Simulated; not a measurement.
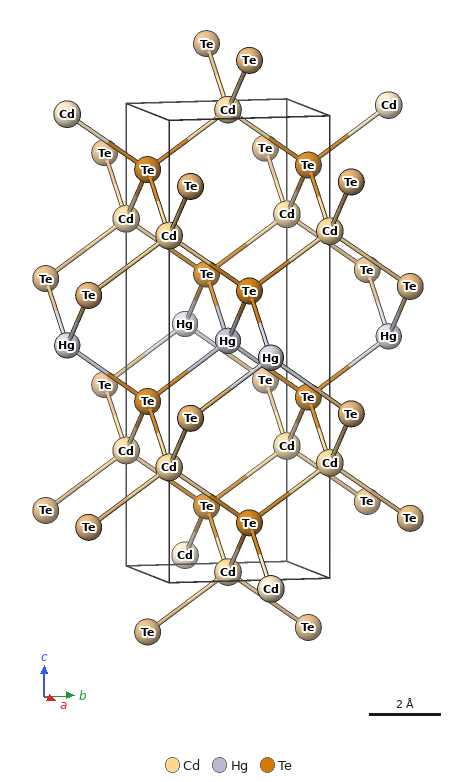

**Figure 1.** The structure as given in the input (ball-and-stick view of the cell of the calculation, seen slightly off an axis; neighbours outside the cell are drawn fainter). An atom can appear more than once, as a periodic image. Near neighbours in the periodic cell (some may lie outside the picture): Cd has 4 Te at 2.86 to 2.87 Å; Hg has 4 Te at 2.88 Å; Te has 4 Cd at 2.87 Å; Te has 2 Cd at 2.86 Å and 2 Hg at 2.88 Å.

## Run report: Cd3HgTe4, geometry relaxation (part 1 of 2)

System: Cd3HgTe4 (8 atoms in the cell).
Method: DFT PBE, scalar-relativistic, plane waves, PAW, no spin polarisation.

The structure was made by a generator, so it may or may not be a known phase.

**The program's output**
```
Engine: dft, x86_64-unknown-linux-gnu
Pseudopotentials: kind: paw
Pseudopotential: Cd, paw, valence charge 20, recommended cutoff 420 eV (normal), Cd.paw
Pseudopotential: Hg, paw, valence charge 20, recommended cutoff 420 eV (normal), Hg.paw
Pseudopotential: Te, paw, valence charge 16, recommended cutoff 420 eV (normal), Te.paw
Functional definition: PBE
  parameter kappa = 0.804
  parameter beta = 0.06672455060314922
  exchange = pbe_x(kappa = kappa, mu = beta*pi^2/3)
  correlation = pbe_c(beta = beta)
Crystal: 8 atoms, lattice volume = 290.760 Å³
Basis set: ecut = 420 eV, 5659 PW (Γ), exchange–correlation on 64×64×180 points (8 copies of the dense FFT grid, shifted against one another)
Bands: 87, of which v1, the nominal top of the filled ones, is band 72 counted from 1 (71 counted from 0)
Symmetry: 8 space group operations
Space group: P-4m2 (ITA 115), of the structure as read, at distance tolerance 6.6e-5 Å
k-points: 45 of 256 (time reversal used)
Non-local potential: Cd, projectors of the file, l = 0: 3, l = 1: 2, l = 2: 2, l = 3: 1
Non-local potential: Hg, projectors of the file, l = 0: 3, l = 1: 2, l = 2: 2, l = 3: 1
Non-local potential: Te, projectors of the file, l = 0: 2, l = 1: 2, l = 2: 2, l = 3: 2
PAW form: soft (Blöchl's): semilocal exchange-correlation on the pseudo side does not see the compensation charge
PAW one-centre angular grid: Cd, 590 points (default); XC on 64 Gauss nodes
PAW one-centre angular grid: Hg, 590 points (default); XC on 64 Gauss nodes
PAW one-centre angular grid: Te, 590 points (default); XC on 64 Gauss nodes
Initial density: superposition of atomic densities (neutral atoms: chi_scale 0, normalization atom), corrected by the library's trained network
Initial wavefunctions: pseudopotential atomic-orbital guess
Functional: x = pbe(κ = 0.804, μ = 0.2195149727645171), c = pbe(β = 0.06672455060314922)
SCF iter   1: F=—  HF=-66499.747609 eV  |F-HF|=—  |Δ(HF+E_count)|=         —  Δρ=1.32e-3  dr2=1.28e-2  ethr=1.77e-3  ⟨swp⟩=6.4  Hψ=14580  notcnv=0  defer=83
preconditioner: auto → Resta (q_TF=auto, 2.427 Å⁻¹)  ε∞=3.9  [insulator: Δε(μ)=0.149 eV  Ē_g=10.766 eV  σ=0.010 eV  W_gap=1.00  n_scr=74 (ndim 8)  ℏωp=18.5 eV  f_vac=0.207  D(μ)=0.00/eV (n_scr^D=0)  ε∞_Penn≈3.9]
SCF iter   2: F=—  HF=-66499.746677 eV  |F-HF|=—  |Δ(HF+E_count)|=   9.31e-4  Δρ=7.36e-4  dr2=3.54e-3  ethr=8.86e-6  ⟨swp⟩=3.0  Hψ=6659  notcnv=0  defer=408
SCF iter   3: F=—  HF=-66499.746704 eV  |F-HF|=—  |Δ(HF+E_count)|=   2.69e-5  Δρ=3.18e-4  dr2=2.41e-4  ethr=2.46e-6  ⟨swp⟩=2.0  Hψ=5394  notcnv=0  defer=408
SCF iter   4: F=—  HF=-66499.746764 eV  |F-HF|=—  |Δ(HF+E_count)|=   5.97e-5  Δρ=1.01e-4  dr2=5.47e-5  ethr=1.67e-7  ⟨swp⟩=2.0  Hψ=6626  notcnv=0  defer=408
SCF iter   5: F=—  HF=-66499.746845 eV  |F-HF|=—  |Δ(HF+E_count)|=   8.13e-5  Δρ=3.56e-5  dr2=7.11e-6  ethr=3.80e-8  ⟨swp⟩=2.0  Hψ=5303  notcnv=0  defer=408
SCF iter   6: F=—  HF=-66499.746858 eV  |F-HF|=—  |Δ(HF+E_count)|=   1.23e-5  Δρ=1.46e-5  dr2=6.61e-7  ethr=4.94e-9  ⟨swp⟩=2.0  Hψ=5127  notcnv=0  defer=408
SCF iter   7: F=—  HF=-66499.746859 eV  |F-HF|=—  |Δ(HF+E_count)|=   9.12e-7  Δρ=5.94e-6  dr2=1.06e-7  ethr=6.94e-11  ⟨swp⟩=16.2  Hψ=30189  notcnv=0
SCF iter   8: F=-66499.746859 eV  HF=-66499.746859 eV  |F-HF|=4.83e-9  |Δ(HF+E_count)|=   1.31e-7  Δρ=1.48e-6  dr2=8.48e-9  ethr=6.94e-11  ⟨swp⟩=9.1  Hψ=21769  notcnv=0
SCF 1 converged in 8 iterations: F = -66499.746859 eV  dr2 = 8.48e-9
  greatest PAW one-centre occupation: 1.000 electrons in one spin orbital (limit 2), on the Hg atom at site 3 (counted from 0), in its partial waves of l = 0
relax step   1: F+E_penalty+E_count = -66499.74685867 eV  Δ(F+E_penalty+E_count) = +0.000e0 eV  max|allowed force component| = 8.752e-3 eV/Å  Δτ_max = 0.0000 Å  P = +0.024 GPa  Ω = 290.760 Å³  (8 SCF iters, dr2 threshold 1.00e-7 eV, accepted)
Crystal: 8 atoms, lattice volume = 291.079 Å³
Basis set: ecut = 420 eV, 5701 PW (Γ), exchange–correlation on 64×64×180 points (8 copies of the dense FFT grid, shifted against one another)
Initial density: handed on by an earlier stage of this run
Initial wavefunctions: those handed on with the density
iter 1 solved again at ethr=2.32e-7 eV; its pass at ethr=3.10e-3 eV (dr2=3.33e-4 eV) is discarded
SCF iter   1: F=—  HF=-66499.747693 eV  |F-HF|=—  |Δ(HF+E_count)|=         —  Δρ=1.62e-4  dr2=7.97e-5  ethr=2.32e-7  ⟨swp⟩=3.5  Hψ=18505  notcnv=0
preconditioner: auto → Resta (q_TF=auto, 2.426 Å⁻¹)  ε∞=4.0  [insulator: Δε(μ)=0.179 eV  Ē_g=10.750 eV  σ=0.010 eV  W_gap=1.00  n_scr=74 (ndim 8)  ℏωp=18.5 eV  f_vac=0.204  D(μ)=0.00/eV (n_scr^D=0)  ε∞_Penn≈4.0]
SCF iter   2: F=—  HF=-66499.747579 eV  |F-HF|=—  |Δ(HF+E_count)|=   1.15e-4  Δρ=9.70e-5  dr2=3.00e-5  ethr=5.54e-8  ⟨swp⟩=1.0  Hψ=3915  notcnv=0
SCF iter   3: F=—  HF=-66499.747698 eV  |F-HF|=—  |Δ(HF+E_count)|=   1.19e-4  Δρ=1.55e-5  dr2=1.09e-6  ethr=2.08e-8  ⟨swp⟩=2.0  Hψ=5535  notcnv=0
SCF iter   4: F=—  HF=-66499.747699 eV  |F-HF|=—  |Δ(HF+E_count)|=   5.63e-7  Δρ=5.98e-6  dr2=1.10e-7  ethr=7.59e-10  ⟨swp⟩=2.0  Hψ=5535  notcnv=0
SCF iter   5: F=-66499.747699 eV  HF=-66499.747699 eV  |F-HF|=7.99e-9  |Δ(HF+E_count)|=   1.53e-7  Δρ=2.27e-6  dr2=1.62e-8  ethr=3.27e-11  ⟨swp⟩=9.6  Hψ=23835  notcnv=0
SCF 2 converged in 5 iterations: F = -66499.747699 eV  dr2 = 1.62e-8
relax step   2: F+E_penalty+E_count = -66499.74769877 eV  Δ(F+E_penalty+E_count) = -8.401e-4 eV  max|allowed force component| = 8.979e-3 eV/Å  Δτ_max = 0.0033 Å  P = -0.012 GPa  Ω = 291.079 Å³  energy of the carried Pulay correction = -6.552e-5 eV  (5 SCF iters, dr2 threshold 4.71e-8 eV, accepted)
Crystal: 8 atoms, lattice volume = 291.024 Å³
Basis set: ecut = 420 eV, 5693 PW (Γ), exchange–correlation on 64×64×180 points (8 copies of the dense FFT grid, shifted against one another)
iter 1 solved again at ethr=1.86e-7 eV; its pass at ethr=3.10e-3 eV (dr2=2.68e-4 eV) is discarded
SCF iter   1: F=—  HF=-66499.747915 eV  |F-HF|=—  |Δ(HF+E_count)|=         —  Δρ=1.60e-4  dr2=6.49e-5  ethr=1.86e-7  ⟨swp⟩=3.5  Hψ=18558  notcnv=0
preconditioner: auto → Resta (q_TF=auto, 2.426 Å⁻¹)  ε∞=4.0  [insulator: Δε(μ)=0.181 eV  Ē_g=10.750 eV  σ=0.010 eV  W_gap=1.00  n_scr=74 (ndim 8)  ℏωp=18.5 eV  f_vac=0.205  D(μ)=0.00/eV (n_scr^D=0)  ε∞_Penn≈4.0]
SCF iter   2: F=—  HF=-66499.747809 eV  |F-HF|=—  |Δ(HF+E_count)|=   1.06e-4  Δρ=9.28e-5  dr2=2.40e-5  ethr=4.50e-8  ⟨swp⟩=1.0  Hψ=3915  notcnv=0
SCF iter   3: F=—  HF=-66499.747790 eV  |F-HF|=—  |Δ(HF+E_count)|=   1.86e-5  Δρ=1.50e-5  dr2=9.65e-7  ethr=1.67e-8  ⟨swp⟩=2.0  Hψ=5535  notcnv=0
SCF iter   4: F=—  HF=-66499.747928 eV  |F-HF|=—  |Δ(HF+E_count)|=   1.38e-4  Δρ=5.39e-6  dr2=1.01e-7  ethr=6.70e-10  ⟨swp⟩=2.0  Hψ=5535  notcnv=0
SCF iter   5: F=—  HF=-66499.747928 eV  |F-HF|=—  |Δ(HF+E_count)|=   1.11e-7  Δρ=1.86e-6  dr2=1.38e-8  ethr=7.00e-11  ⟨swp⟩=2.0  Hψ=5459  notcnv=0
SCF iter   6: F=—  HF=-66499.747928 eV  |F-HF|=—  |Δ(HF+E_count)|=   1.94e-8  Δρ=6.18e-7  dr2=1.14e-9  ethr=9.59e-12  ⟨swp⟩=2.0  Hψ=5535  notcnv=0
SCF iter   7: F=—  HF=-66499.747928 eV  |F-HF|=—  |Δ(HF+E_count)|=   1.14e-9  Δρ=1.94e-7  dr2=9.78e-11  ethr=1.00e-12  ⟨swp⟩=2.2  Hψ=6525  notcnv=0
SCF iter   8: F=-66499.747928 eV  HF=-66499.747928 eV  |F-HF|=0.00e0  |Δ(HF+E_count)|=  2.04e-10  Δρ=7.62e-8  dr2=1.67e-11  ethr=1.00e-12  ⟨swp⟩=6.4  Hψ=17235  notcnv=0
the search or the solves at the SCF's close seem to have found levels that the self-consistency loop had missed (the run counts 1). By its estimate they hold under 1e-12 electrons; where the run keeps them, the occupations were computed again with them
SCF 3 converged in 8 iterations: F = -66499.747928 eV  dr2 = 1.67e-11
relax step   3: F+E_penalty+E_count = -66499.74792842 eV  Δ(F+E_penalty+E_count) = -2.297e-4 eV  max|allowed force component| = 1.078e-2 eV/Å  Δτ_max = 0.0037 Å  P = -0.005 GPa  Ω = 291.024 Å³  energy of the carried Pulay correction = -5.402e-5 eV  (8 SCF iters, accepted)
Crystal: 8 atoms, lattice volume = 290.958 Å³
iter 1 solved again at ethr=1.03e-8 eV; its pass at ethr=3.10e-3 eV (dr2=1.49e-5 eV) is discarded
SCF iter   1: F=—  HF=-66499.747952 eV  |F-HF|=—  |Δ(HF+E_count)|=         —  Δρ=7.90e-5  dr2=1.61e-5  ethr=1.03e-8  ⟨swp⟩=3.5  Hψ=16380  notcnv=0
preconditioner: auto → Resta (q_TF=auto, 2.426 Å⁻¹)  ε∞=4.0  [insulator: Δε(μ)=0.182 eV  Ē_g=10.751 eV  σ=0.010 eV  W_gap=1.00  n_scr=74 (ndim 8)  ℏωp=18.5 eV  f_vac=0.205  D(μ)=0.00/eV (n_scr^D=0)  ε∞_Penn≈4.0]
SCF iter   2: F=—  HF=-66499.747843 eV  |F-HF|=—  |Δ(HF+E_count)|=   1.09e-4  Δρ=3.91e-5  dr2=2.59e-6  ethr=1.03e-8  ⟨swp⟩=2.0  Hψ=6435  notcnv=0
SCF iter   3: F=—  HF=-66499.747968 eV  |F-HF|=—  |Δ(HF+E_count)|=   1.25e-4  Δρ=1.15e-5  dr2=2.98e-7  ethr=1.80e-9  ⟨swp⟩=2.7  Hψ=6503  notcnv=0
SCF iter   4: F=—  HF=-66499.747968 eV  |F-HF|=—  |Δ(HF+E_count)|=   7.04e-8  Δρ=2.30e-6  dr2=2.36e-8  ethr=2.07e-10  ⟨swp⟩=2.0  Hψ=5403  notcnv=0
SCF iter   5: F=-66499.747968 eV  HF=-66499.747968 eV  |F-HF|=2.11e-9  |Δ(HF+E_count)|=   8.02e-9  Δρ=7.65e-7  dr2=1.94e-9  ethr=5.05e-12  ⟨swp⟩=8.8  Hψ=21180  notcnv=0
SCF 4 converged in 5 iterations: F = -66499.747968 eV  dr2 = 1.94e-9
relax step   4: F+E_penalty+E_count = -66499.74796831 eV  Δ(F+E_penalty+E_count) = -3.989e-5 eV  max|allowed force component| = 1.724e-3 eV/Å  Δτ_max = 0.0027 Å  P = +0.003 GPa  Ω = 290.958 Å³  energy of the carried Pulay correction = -4.033e-5 eV  (5 SCF iters, dr2 threshold 7.27e-9 eV, accepted)
Initial wavefunctions: pseudopotential atomic-orbital guess (no wavefunctions were taken with the density)
iter 1 solved again at ethr=1.50e-7 eV; its pass at ethr=3.10e-3 eV (dr2=2.15e-4 eV) is discarded
SCF iter   1: F=—  HF=-66499.747436 eV  |F-HF|=—  |Δ(HF+E_count)|=         —  Δρ=6.04e-5  dr2=2.80e-7  ethr=1.50e-7  ⟨swp⟩=4.8  Hψ=26729  notcnv=0
SCF iter   2: F=—  HF=-66499.747878 eV  |F-HF|=—  |Δ(HF+E_count)|=   4.42e-4  Δρ=3.06e-5  dr2=7.08e-8  ethr=1.94e-10  ⟨swp⟩=2.8  Hψ=7474  notcnv=0
SCF iter   3: F=—  HF=-66499.748026 eV  |F-HF|=—  |Δ(HF+E_count)|=   1.48e-4  Δρ=5.65e-7  dr2=3.72e-10  ethr=4.92e-11  ⟨swp⟩=2.0  Hψ=5535  notcnv=0
SCF iter   4: F=—  HF=-66499.748026 eV  |F-HF|=—  |Δ(HF+E_count)|=   2.92e-8  Δρ=1.51e-7  dr2=8.06e-11  ethr=1.00e-12  ⟨swp⟩=7.7  Hψ=19324  notcnv=0
SCF iter   5: F=-66499.748026 eV  HF=-66499.748026 eV  |F-HF|=4.37e-11  |Δ(HF+E_count)|=  2.18e-10  Δρ=7.80e-8  dr2=2.59e-11  ethr=1.00e-12  ⟨swp⟩=6.0  Hψ=16922  notcnv=0
SCF 5 converged in 5 iterations: F = -66499.748026 eV  dr2 = 2.59e-11
relax step   5: F+E_penalty+E_count = -66499.74802577 eV  Δ(F+E_penalty+E_count) = -5.746e-5 eV  max|allowed force component| = 1.716e-3 eV/Å  Δτ_max = 0.0000 Å  P = +0.002 GPa  Ω = 290.958 Å³  stress off target by 3.39e-3 GPa  SCF on the basis re-selected at this cell (its energy is not comparable with the rows above)  (5 SCF iters)
```

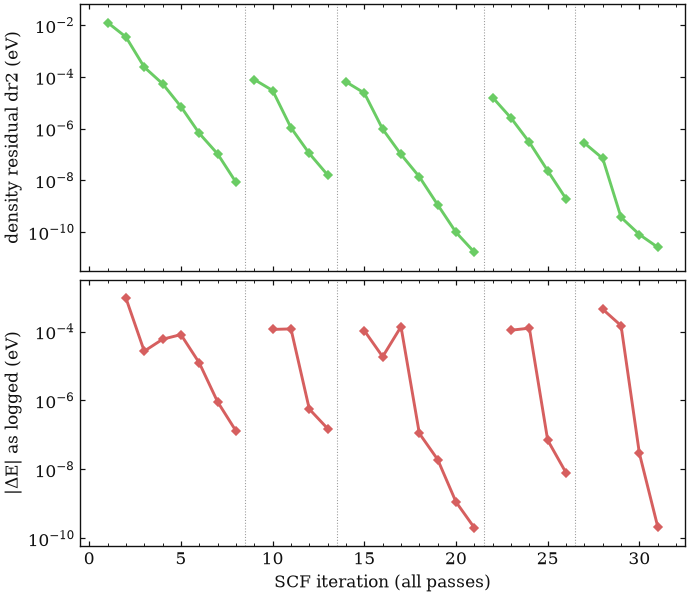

**Figure 2.** Convergence of the self-consistent field: density residual dr2 and size of the energy change against the SCF iteration. The dotted lines part the SCF passes of the relaxation: geometry steps, rejected trials and re-solves on a re-selected basis. The 5 passes take 5 to 8 iterations each, 31 in all.

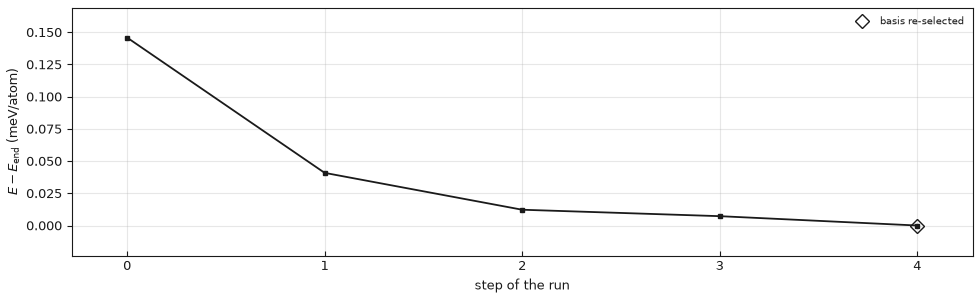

**Figure 3.** Progress of the relaxation, step by step (the first geometry is step 0 here and step 1 in the log).

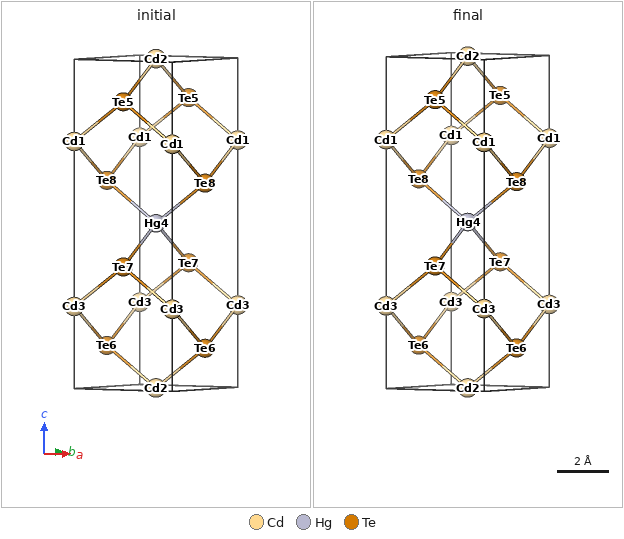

**Figure 4.** Before (left) and after (right) the relaxation, at one scale (ball-and-stick view of the cell of the calculation, seen at an oblique angle). After 3 geometry steps the energy has fallen by 0.1 meV per atom. Largest force component: 0.0088 eV/Å at the start, 0.0017 eV/Å at the end. The pressure goes from 0.02 to 0.00 GPa. The atoms keep their places relative to the cell (all moves are under 0.005 Å). Cell: a = b 4.703 → 4.687 Å (−0.3 %), c 13.143 → 13.243 Å (+0.8 %). Volume +0.1 %. The space group stays P-4m2 (No. 115). A last SCF at the same geometry on a re-selected plane-wave basis shifts the energy by next to nothing (0.0 meV per atom).

```
basis re-selected at this cell: Δ(F+E_penalty+E_count) = -5.746e-5 eV, ΔP = -0.000 GPa vs the last step (what re-selecting the basis moved, of the pressure what is left beyond the Pulay correction that the steps carried, after the strain that the cell walked since its last selection, with what the two solves' SCF thresholds leave and, on support functions, any second-order correction that the steps lacked; it is no measure of the basis error at this ecutwfc). This SCF's stress stands 3.39e-3 GPa from its target on what of the cell is left free (relax.cell.stress_tol is 5.00e-2 GPa) and its largest allowed force component is 1.72e-3 eV/Å (relax.f_tol is 1.00e-2 eV/Å): within both
SCF converged after 5 iterations
Free energy (F): -66499.748026 eV
Harris-Foulkes:  -66499.748026 eV  (|F-HF|=4.37e-11)
Internal energy: -66499.748026 eV  (E = F + TS)
E sigma→0 (E₀):  -66499.748026 eV
Fermi energy:    6.911393 eV
--- Per-component energies (eV) ---
  E_band       = -3252.179019
  E_kinetic    = 2836.379445
  E_local      = -21655.222615  (includes V_loc(G=0)·N_el)
  E_nonlocal   = -1067.895581
  E_hartree    = 10779.178973
  E_xc         = -1245.211062
  E_vxc        = -1340.189504  (∫ρ·V_xc dr)
  E_paw        = -40844.825214  (= ΣΔE_a)
  E_vpaw       = -3583.609010  (= ΣTr[D̂ρ^β])
  E_aug_tail   = 0.000188  (compensation charges beyond the density's cutoff)
  E_ewald      = -15302.152160
  E_smearing   = -0.000000  (= −TS)
  E_closure    = 0.000000  (closes the sum)
  Σ components = -66499.748026   (vs F -66499.748026, Δ=0.00e0)
--- Forces (eV/Å), atoms counted from 1 ---
  atom   1  Cd     0.00000000     0.00000000     0.00107640
  atom   2  Cd     0.00000000     0.00000000     0.00000000
  atom   3  Cd     0.00000000     0.00000000    -0.00107640
  atom   4  Hg     0.00000000     0.00000000     0.00000000
  atom   5  Te    -0.00000000     0.00000000    -0.00063641
  atom   6  Te    -0.00000000     0.00000000     0.00063641
  atom   7  Te    -0.00000000     0.00000000    -0.00171603
  atom   8  Te    -0.00000000     0.00000000     0.00171603
  max |Σ_I F_I| component: 2.91e-16 eV/Å
--- Stress (GPa, compression-positive) ---
        0.003388       0.000000      -0.000000
        0.000000       0.003388       0.000000
       -0.000000       0.000000       0.000584
  P = ⅓ Tr σ = 0.0025 GPa (0.025 kbar)
--- Band table (eV; the first three rows and the last of 45) ---
```

Time and hardware: the PBE cell relaxation behind this (8 atoms in its input) needed 15 min on one thread of Intel Xeon at 2.5 GHz (Skylake/Cascade Lake), with a peak memory of 1.1 GiB. The command was `dft run input.yaml --threads 1 --pin off --max-ram 2560MiB --backend cpu --events-out ev --progress --plain --runs-dir out`. The host was shared with other jobs. The program was a development build.
